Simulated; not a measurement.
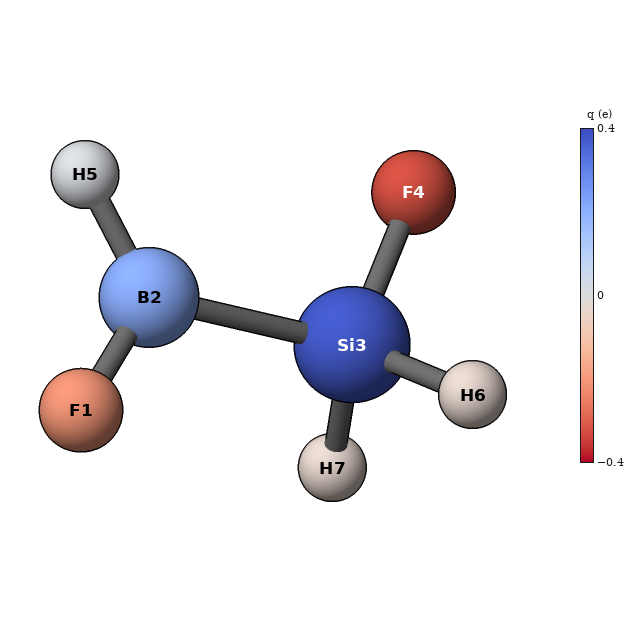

Atoms are coloured by their Mulliken charges. Computed geometry: PBE0-D4/def2-TZVP optimisation. No frequency run is at hand to confirm it as a minimum. Method: RKS PBE0-D4/def2-TZVP.

Which atom carries the highest charge (most positive or least negative)?

Answer. Si3 (0.37 e).

And the lowest?

Answer. F4 (−0.32 e).

List the Mulliken charges.

```
atom  value (e)
  F1      −0.20
  B2       0.20
 Si3       0.37
  F4      −0.32
  H5       0.01
  H6      −0.03
  H7      −0.03
```

Mulliken values depend strongly on the basis set and can even reverse the polarity of a bond.

Time and hardware: the PBE0-D4/def2-TZVP run behind this (7 atoms in its input) took 12 s of wall time on 2 threads of Arm Neoverse V2. The host was shared, so the time is rough. The program was a development build.
